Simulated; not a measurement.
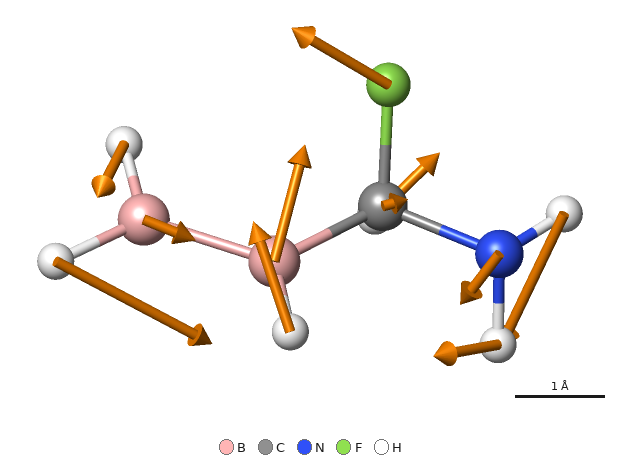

This is a relaxation of CH$_{6}$B$_{2}$FN (coarse preliminary run). The starting structure is drawn; orange arrows show the displacements, at their true length. The two geometries are superimposed by the best rigid fit.

A ball-and-stick model, seen at a tilt.

The start comes from a force field.

Computed with RKS PBE-D4/def2-SVP. Set-up: force threshold 0.03 eV/Å; at most 200 steps.

Which element moves most?

Hydrogen: up to 2.18 Å, against 1.46 Å for fluorine.

Describe the change and its energy.

The energy falls by 3.816 eV in 27 accepted moves (29 points after the start). Largest force component: 5.2 eV/Å at the start, 0.02 eV/Å at the end. The line search rejected the trial steps at points 20, 28 of the run, counted from 0. The largest move after the best rigid fit is that of an H atom, 2.18 Å. By element the largest moves are H 2.18 Å, F 1.46 Å, B 1.37 Å, N 0.82 Å, C 0.31 Å. Among the contacts that change: C–F 1.396 → 2.571 Å, B–F 2.431 → 1.362 Å, B–H 2.396 → 1.388 Å, B–H 1.149 → 1.378 Å. New bonds form: B–F (2.43 → 1.36 Å). Bonds break: C–F (1.40 → 2.57 Å). Bond angles that change, for instance: B–B–H 121.0° → 53.0°, B–B–C 119.6° → 102.0°, B–C–N 112.9° → 129.3°. The run took of the order of 80 core-seconds on a shared host.
